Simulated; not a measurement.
## Geometry relaxation of GeH$_{3}$F$_{2}$

The run: geometry relaxation of GeH$_{3}$F$_{2}$, multiplicity 2. Method and program: UHF/def2-SVP.

The input holds or restrains some coordinates. It belongs to a series of runs on one base structure; here: pulled along the bonds that form and break, towards end A. Figures and captions count atoms from 1; the log counts them from 0 in places.

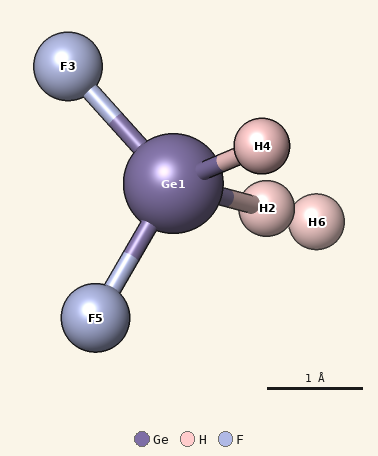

Fig. 1: The structure as given in the input (ball-and-stick view, seen at a tilt; atoms are numbered from 1 in the order of the input). Sticks mark near contacts.

Results in brief:

- outcome: converged under the restraints of the input
- total energy: −61920.6970 eV
- mean-field energy: −61920.6970 eV
- ⟨S²⟩: 0.751
- largest force (length of the vector) at the end, held atoms and coordinates included: 0.666 eV/Å
- hardware: 2 threads of Arm Neoverse V2, 24 GiB of memory available, shared host
- wall time: 4.1 s (CPU time 7.5 s)
- peak memory: 0.19 GiB

Input:
```yaml
crystal:
  periodic: [false, false, false]
  atoms:
    - { symbol: Ge, position_ang: [0.0, 0.0, 0.0] }
    - { symbol: H, position_ang: [0.0, 0.0, 1.8] }
    - { symbol: F, position_ang: [1.5842, 0.0, -0.5594] }
    - { symbol: H, position_ang: [-0.73, 1.2648, -0.5162] }
    - { symbol: F, position_ang: [-0.7913, -1.3709, -0.5594] }
    - { symbol: H, position_ang: [0.0, 0.0, 2.76] }
magnetization:
  spin_polarized: true
  initial_magnetization: 1
basis:
  gaussian: { orbitals: def2-SVP }
hamiltonian:
  xc: hf
relax:
  f_tol: 0.15
  max_steps: 25
  restrain:
    - { distance: [1, 5], at: 1.86, k: 30.0 }
    - { distance: [0, 1], at: 1.55, k: 30.0 }
output:
  orbitals: {}
```

Run as:
```bash
dft run input.yaml --threads 2 --pin off --max-ram 3072MiB --backend cpu --events-out ev --progress --plain --runs-dir out
```

Output:
```
The last accepted step is kept in [file] (removed where the run ends without a failure and the disk answers)
Engine: dft, aarch64-unknown-linux-gnu
Functional definition: HF
  exchange = exact_x
  correlation = 0
779 factors; integrals over basis functions are off by at most 5.6e-4 eV
mean field evaluation 1: about -61917.3791 eV, gradient 2.5e1 eV
mean field evaluation 2: about -61917.4109 eV, gradient 2.5e1 eV
mean field evaluation 4: about -61920.0470 eV, gradient 2.3e0 eV
mean field evaluation 8: about -61920.1521 eV, gradient 2.8e-1 eV
mean field -61920.15396364 eV, -2275.5236871758 hartree, gradient 4.3e-5 eV, S^2 0.785873; 0 other end points of the search recorded, 0 dependent functions left out
the calculation of the forces begins
reference -61920.15396364 eV, -2275.5236871758 hartree; 27, 26 occupied and 48, 49 virtual orbitals, 779 factors
relax step   1: F+E_penalty+E_count = -61920.15396364 eV  Δ(F+E_penalty+E_count) = +0.000e0 eV  max|allowed force component| = 1.735e0 eV/Å  E_restraint = 13.08750000 eV  max|allowed force component, restraints' pulls added| = 3.344e1 eV/Å  Δτ_max = 0.0000 Å  (41 SCF iters, accepted)
  distance H 1 - H 5 = 0.9600 Å
  distance Ge 0 - H 1 = 1.8000 Å
these checks for a lower state are left out or cut short: starts, cluster_reference, orbital_swaps, neighbouring_geometries, increment
779 factors; integrals over basis functions are off by at most 9.0e-4 eV
mean field evaluation 16: about -61920.3308 eV, gradient 3.7e-1 eV
mean field -61920.33130184 eV, -2275.5302042346 hartree, gradient 3.5e-5 eV, S^2 0.761853; 0 other end points of the search recorded, 0 dependent functions left out
the calculation of the forces begins
reference -61920.33130184 eV, -2275.5302042346 hartree; 27, 26 occupied and 48, 49 virtual orbitals, 779 factors
relax step   2: F+E_penalty+E_count = -61920.33130184 eV  Δ(F+E_penalty+E_count) = -1.773e-1 eV  max|allowed force component| = 1.264e0 eV/Å  E_restraint = 4.02809193 eV  max|allowed force component, restraints' pulls added| = 1.816e1 eV/Å  Δτ_max = 0.1932 Å  (42 SCF iters, accepted)
  distance H 1 - H 5 = 1.3441 Å
  distance Ge 0 - H 1 = 1.5986 Å
these checks for a lower state are left out or cut short: starts, cluster_reference, orbital_swaps, neighbouring_geometries, increment
779 factors; integrals over basis functions are off by at most 9.4e-4 eV
mean field -61920.54200668 eV, -2275.5379474948 hartree, gradient 3.3e-5 eV, S^2 0.751625; 0 other end points of the search recorded, 0 dependent functions left out
the calculation of the forces begins
reference -61920.54200668 eV, -2275.5379474948 hartree; 27, 26 occupied and 48, 49 virtual orbitals, 779 factors
relax step   3: F+E_penalty+E_count = -61920.54200668 eV  Δ(F+E_penalty+E_count) = -2.107e-1 eV  max|allowed force component| = 8.902e-1 eV/Å  E_restraint = 0.53433723 eV  max|allowed force component, restraints' pulls added| = 5.602e0 eV/Å  Δτ_max = 0.1915 Å  (38 SCF iters, accepted)
  distance H 1 - H 5 = 1.6915 Å
  distance Ge 0 - H 1 = 1.4650 Å
these checks for a lower state are left out or cut short: starts, cluster_reference, orbital_swaps, neighbouring_geometries, increment
779 factors; integrals over basis functions are off by at most 9.9e-4 eV
mean field evaluation 32: about -61920.6847 eV, gradient 2.7e-3 eV
mean field -61920.68467198 eV, -2275.5431903478 hartree, gradient 3.1e-5 eV, S^2 0.751020; 0 other end points of the search recorded, 0 dependent functions left out
the calculation of the forces begins
reference -61920.68467198 eV, -2275.5431903478 hartree; 27, 26 occupied and 48, 49 virtual orbitals, 779 factors
relax step   4: F+E_penalty+E_count = -61920.68467198 eV  Δ(F+E_penalty+E_count) = -1.427e-1 eV  max|allowed force component| = 6.195e-1 eV/Å  E_restraint = 0.00479745 eV  max|allowed force component, restraints' pulls added| = 4.372e-1 eV/Å  Δτ_max = 0.1948 Å  (38 SCF iters, accepted)
  distance H 1 - H 5 = 1.8570 Å
  distance Ge 0 - H 1 = 1.5324 Å
these checks for a lower state are left out or cut short: starts, cluster_reference, orbital_swaps, neighbouring_geometries, increment
779 factors; integrals over basis functions are off by at most 1.0e-3 eV
mean field -61920.69699512 eV, -2275.5436432148 hartree, gradient 3.9e-5 eV, S^2 0.750972; 0 other end points of the search recorded, 0 dependent functions left out
the calculation of the forces begins
reference -61920.69699512 eV, -2275.5436432148 hartree; 27, 26 occupied and 48, 49 virtual orbitals, 779 factors
relax step   5: F+E_penalty+E_count = -61920.69699512 eV  Δ(F+E_penalty+E_count) = -1.232e-2 eV  max|allowed force component| = 6.649e-1 eV/Å  E_restraint = 0.00351870 eV  max|allowed force component, restraints' pulls added| = 5.166e-2 eV/Å  Δτ_max = 0.0538 Å  (37 SCF iters, accepted)
  distance H 1 - H 5 = 1.8709 Å
  distance Ge 0 - H 1 = 1.5392 Å
```

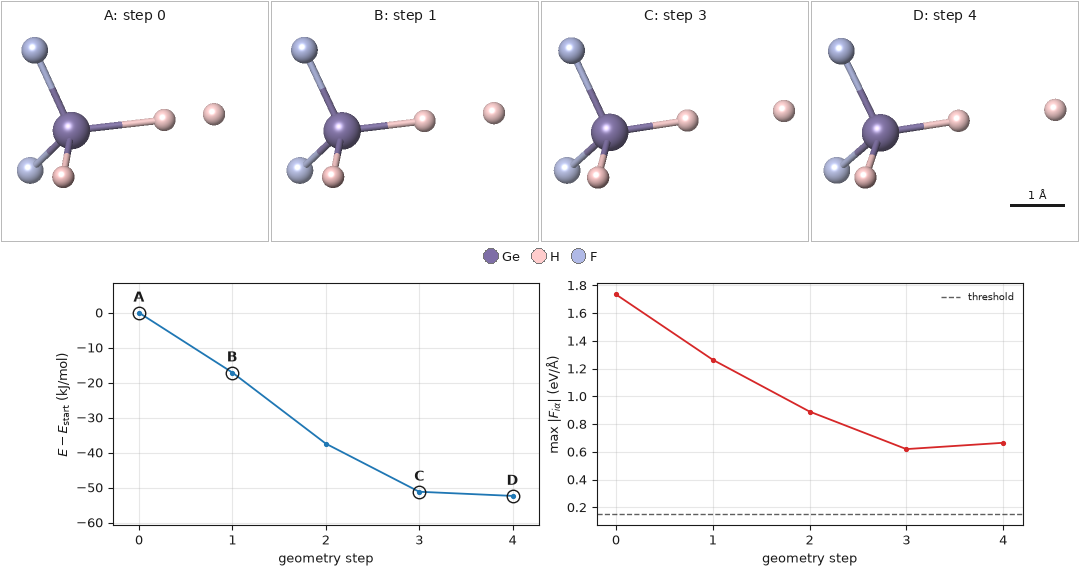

Fig. 2: Frames of the restrained relaxation (ball-and-stick view, seen at a tilt) above the curves, on which the letters mark them (the first geometry is step 0 here and step 1 in the log).

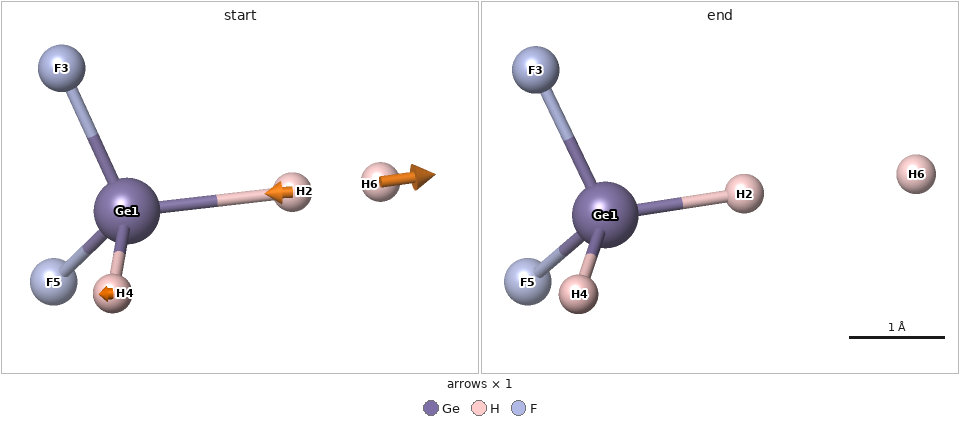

Fig. 3: Before (left) and after (right) the restrained relaxation, at one scale (ball-and-stick view, seen at a tilt). The orange arrows give the displacements, at true length. H6 moves most after the best rigid fit: 0.61 Å. Largest moves by element: H 0.61 Å, Ge 0.08 Å, F 0.07 Å. Distances before and after: Ge1–H2 1.800 → 1.539 Å, Ge1–F3 1.680 → 1.714 Å, Ge1–H4 1.549 → 1.516 Å. Among the angles that change: H2–Ge1–H4 109.5° → 118.3°, F3–Ge1–F5 109.5° → 105.1°. Over 4 geometry steps the energy falls by 52.4 kJ/mol. Largest force component: 1.7 eV/Å at the start, 0.66 eV/Å at the end. (Atoms are counted from 1 in the order of the input.)

```
779 factors; integrals over basis functions are off by at most 1.0e-3 eV
mean field -61920.69699512 eV, -2275.5436432148 hartree, gradient 3.9e-5 eV, S^2 0.750972; 1 other end points of the search recorded, 0 dependent functions left out
the calculation of the forces begins
reference -61920.69699512 eV, -2275.5436432148 hartree; 27, 26 occupied and 48, 49 virtual orbitals, 779 factors
Total energy: -61920.69699512 eV, -2275.5436432148 hartree
Atom 0 at    -0.033584     0.058734    -0.034522 Å, force     0.031570    -0.054822     0.327258 eV/Å
Atom 1 at     0.015088    -0.025851     1.501591 Å, force    -0.019619     0.033986    -0.664908 eV/Å
Atom 2 at     1.574308    -0.005479    -0.623709 Å, force    -0.051657    -0.009766     0.003911 eV/Å
Atom 3 at    -0.722580     1.252285    -0.666807 Å, force     0.002989    -0.005243    -0.000640 eV/Å
Atom 4 at    -0.781837    -1.365775    -0.624000 Å, force     0.034343     0.040016     0.004030 eV/Å
Atom 5 at     0.011506    -0.020014     3.372447 Å, force     0.002373    -0.004172     0.330349 eV/Å
Dipole moment:    -0.251200     0.435022     0.335361 e Å
```

Trajectory as extended XYZ (Å, eV, eV/Å), 5 frames, from step=1 to step=5:
```
6
Properties=species:S:1:pos:R:3:forces:R:3 step=1 energy=-61920.15396
Ge    0.0000    0.0000    0.0000   -0.9576   1.7349   1.0209
H     0.0000    0.0000    1.8000    0.0823  -0.1423   1.0587
F     1.5842    0.0000   -0.5594    1.1225  -0.1862  -0.6478
H    -0.7300    1.2648   -0.5162    0.1913  -0.3309  -0.1537
F    -0.7913   -1.3709   -0.5594   -0.4219  -1.1042  -0.6640
H     0.0000    0.0000    2.7600   -0.0167   0.0287  -0.6141
6
Properties=species:S:1:pos:R:3:forces:R:3 step=2 energy=-61920.33130
Ge   -0.0061    0.0109    0.0106   -0.7053   1.2638   1.2479
H     0.0013   -0.0023    1.6091    0.1356  -0.2338  -1.2271
F     1.5882   -0.0017   -0.5641    0.4603  -0.1777  -0.2790
H    -0.7283    1.2619   -0.5196    0.2024  -0.3495  -0.1463
F    -0.7919   -1.3754   -0.5642   -0.0886  -0.5104  -0.2887
H    -0.0003    0.0005    2.9532   -0.0045   0.0076   0.6933
6
Properties=species:S:1:pos:R:3:forces:R:3 step=3 energy=-61920.54201
Ge   -0.0176    0.0311   -0.0110   -0.2530   0.4536  -0.4528
H     0.0059   -0.0101    1.4532    0.1288  -0.2222   0.8902
F     1.5919   -0.0058   -0.5674    0.1855  -0.0924  -0.2723
H    -0.7262    1.2583   -0.5269   -0.0432   0.0761  -0.4364
F    -0.7903   -1.3808   -0.5675   -0.0173  -0.2164  -0.2763
H    -0.0007    0.0012    3.1446   -0.0008   0.0014   0.5476
6
Properties=species:S:1:pos:R:3:forces:R:3 step=4 energy=-61920.68467
Ge   -0.0261    0.0459   -0.0461   -0.0923   0.1637   0.6195
H     0.0229   -0.0395    1.4831    0.0105  -0.0179  -0.5155
F     1.5831   -0.0067   -0.6182    0.0357  -0.0300  -0.1486
H    -0.7295    1.2642   -0.6149    0.0404  -0.0696  -0.1522
F    -0.7852   -1.3739   -0.6184    0.0070  -0.0484  -0.1496
H    -0.0023    0.0039    3.3394   -0.0013   0.0021   0.3464
6
Properties=species:S:1:pos:R:3:forces:R:3 step=5 energy=-61920.69699
Ge   -0.0336    0.0587   -0.0345    0.0316  -0.0548   0.3273
H     0.0151   -0.0259    1.5016   -0.0196   0.0340  -0.6649
F     1.5743   -0.0055   -0.6237   -0.0517  -0.0098   0.0039
H    -0.7226    1.2523   -0.6668    0.0030  -0.0052  -0.0006
F    -0.7818   -1.3658   -0.6240    0.0343   0.0400   0.0040
H     0.0115   -0.0200    3.3724    0.0024  -0.0042   0.3303
```

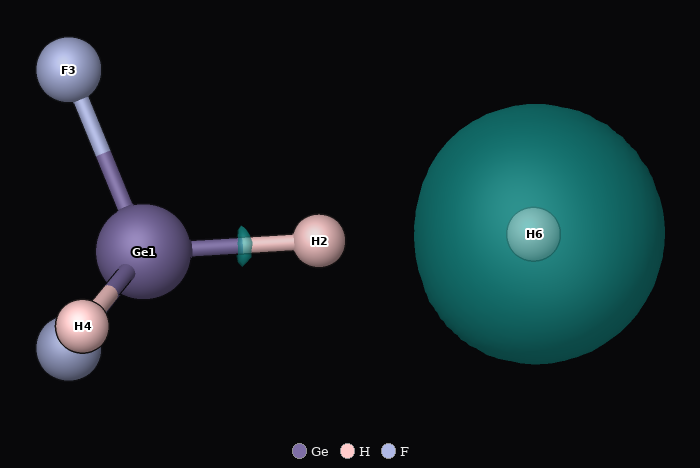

Fig. 4: Isosurfaces of the spin density at +0.03 (teal) and −0.03 e/Å³ (pink), seen at a tilt. The unpaired spin (1 electron) lies mostly on H6 (about 0.9), in electrons by Hirshfeld's partition. Only one sign reaches the isovalue.

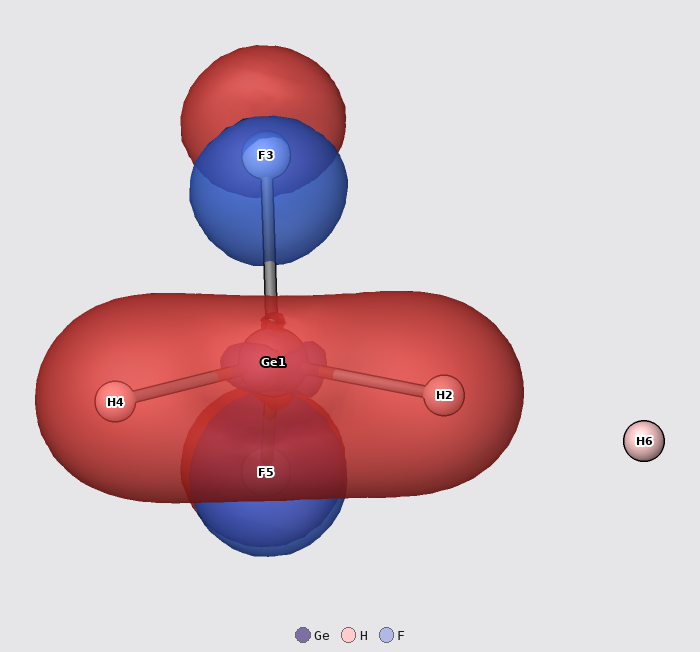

Fig. 5: The HOMO−1 (β) at ±0.15 Å⁻³ᐟ² (red and blue are the two phases), seen at a tilt. By Hirshfeld shares it lies mainly on Ge1 (30 %), F3 (20 %), F5 (20 %), H4 (15 %) and H2 (15 %). Its energy is −15.87 eV.
